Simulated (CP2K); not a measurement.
# SnH2 (SMILES [H][Sn][H]) in CP2K

Wanted: the energy of SnH2.

The results are computed with CP2K 2026.2.

4 further runs of the same task are left out: 1 that didn't finish, 3 set aside as unsound or not needed.

**1. The molecule**

The species is SnH2 (3 atoms), meant as a singlet with charge 0. As SMILES, `[H][Sn][H]`. Geometry: a GFN2-xTB relaxation, a rough one for these elements and not checked as a minimum.

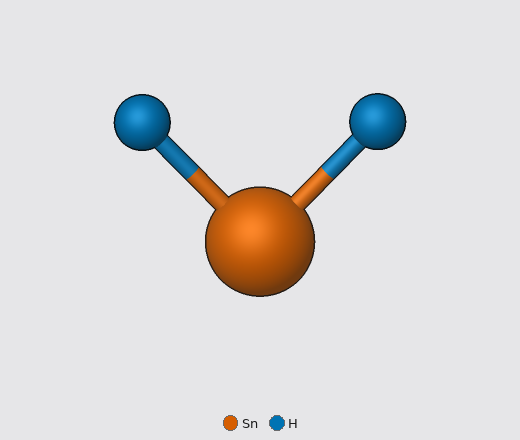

The structure, seen from a chosen angle (tin orange, hydrogen blue).

**2. The input as written**

molecule.xyz reads:

```xyz
3

Sn     0.005160    -0.008860    -0.870070
H      1.236480    -0.017770     0.442810
H     -1.241640     0.026630     0.427260
```

run.inp reads:

```
&GLOBAL
   PROJECT run
   RUN_TYPE ENERGY
   PRINT_LEVEL MEDIUM
&END

&FORCE_EVAL
   METHOD QUICKSTEP
   &DFT
      ! Quickstep
      &QS
         METHOD PM3
         EPS_DEFAULT 1.0E-10
         &SE
            &COULOMB
               CUTOFF [angstrom] 50
               RC_RANGE [angstrom] 0
            &END
            &EXCHANGE
               CUTOFF [angstrom] 50
               RC_RANGE [angstrom] 0
            &END
         &END
      &END
      ! no periodic images
      &POISSON
         PERIODIC NONE
         POISSON_SOLVER ANALYTIC
      &END
      ! self-consistent field
      &SCF
         SCF_GUESS ATOMIC
         EPS_SCF 1.0E-06
         MAX_SCF 2
         &OT
            MINIMIZER CG
            PRECONDITIONER FULL_ALL
         &END
      &END
      ! extra output
      &PRINT
         &MOMENTS
            PERIODIC F
            REFERENCE COM
            MAX_MOMENT 1
         &END
         &MO_CUBES
            NLUMO 1
            NHOMO -1
            WRITE_CUBE F
         &END
         &HIRSHFELD OFF
         &END
      &END
   &END
   &SUBSYS
      ! vacuum box
      &CELL
         ABC 14.5 12 13.3
         PERIODIC NONE
      &END
      &TOPOLOGY
         COORD_FILE_NAME molecule.xyz
         COORD_FILE_FORMAT XYZ
         &CENTER_COORDINATES
         &END
      &END
   &END
&END
```

Started as:

```sh
OMP_NUM_THREADS=1 cp2k.psmp -i run.inp > run.out 2>&1
```

Log:

```text
CP2K| version string:                                       CP2K version 2026.2
 CP2K| Input file name                                                   run.inp

 GLOBAL| Basis set file name                                           BASIS_SET
 GLOBAL| Potential file name                                           POTENTIAL
 GLOBAL| Coordinate file name                                       molecule.xyz
 GLOBAL| Method name                                                        CP2K
 GLOBAL| Project name                                                        run
 GLOBAL| Run type                                                         ENERGY
 GLOBAL| FFT library                                                       FFTW3
 GLOBAL| Diagonalization library                                       ScaLAPACK
 GLOBAL| Global print level                                               MEDIUM
 GLOBAL| Total number of message passing processes                             1
 GLOBAL| Number of threads for this process                                    1
 GLOBAL| CPU model name                                                  UNKNOWN

[... 127 lines left out ...]
  Step     Update method      Time    Convergence         Total energy    Change
[... 12 lines left out ...]
  Total energy [eV]:                                         -108.77163498402192

  Atomic reference energy [eV]:                               112.68402183816958
  Heat of formation [kcal/mol]:                                90.22179133522091

 *******************************************************************************
 *   ___                                                                       *
 *  /   \                                                                      *
 * [ABORT]                                                                     *
 *  \___/     SCF run NOT converged. To continue the calculation regardless,   *
 *    |             please set the keyword IGNORE_CONVERGENCE_FAILURE.         *
 *  O/|                                                                        *
 * /| |                                                                        *
 * / \                                                            qs_scf.F:702 *
 *******************************************************************************

 ===== Routine Calling Stack =====

            3 scf_env_do_scf
            2 qs_energies
            1 CP2K

Program received signal SIGABRT: Process abort signal.

Backtrace for this error:
#0  0x5d388402f957 in ???
#1  0x5d38a48e4cac in __pthread_kill_implementation
#2  0x5d38a488bfb7 in raise
#3  0x5d38a4875d37 in abort
#4  0x5d3884702d83 in ???
#5  0x5d3884704297 in ???
#6  0x5d38855d99ab in ???
#7  0x5d38855e3c7b in ???
#8  0x5d388545555b in ???
#9  0x5d38840da0cf in ???
#10  0x5d38849b745f in ???
#11  0x5d38849b9d0b in ???
#12  0x5d38840d0db3 in ???
#13  0x5d38840cef13 in ???
#14  0x5d38a4876573 in __libc_start_call_main
#15  0x5d38a4876657 in __libc_start_main_impl
#16  0x5d38840cf06f in ???
#17  0xffffffffffffffff in ???
```

Wall time 0.25 s (1 thread of Arm Neoverse V1, shared host).

**3. Diagnosis**

No converged result was reached.

The telling line is `\___/     SCF run NOT converged. To continue the calculation regardless,`. What is wrong: few scf steps.
